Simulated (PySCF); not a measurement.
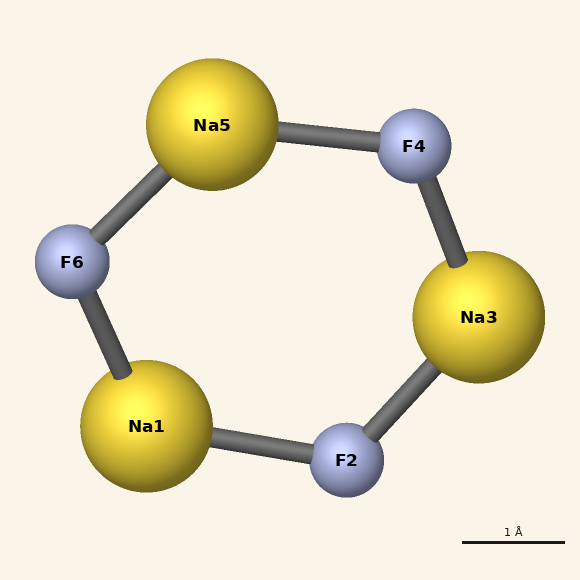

Orthographic view with a scale bar. The geometry was computed by an optimisation with PBE0-D3(BJ)/def2-SVP. No frequency run is at hand to confirm it as a minimum.

Give an XYZ file in the frame of the picture: x to the right, y up, z towards the viewer, origin at the mean of the atomic positions.

```xyz
6
Na3F3
Na  -1.30  -1.35  -0.63
F    0.67  -1.68  -0.95
Na   1.97  -0.27  -0.31
F    1.33   1.41   0.61
Na  -0.65   1.62   0.95
F   -2.03   0.27   0.34
```

Timing: the PBE0-D3(BJ)/def2-SVP geometry optimisation behind this (6 atoms in its input) took 45 s of wall time on one thread (processor not recorded).
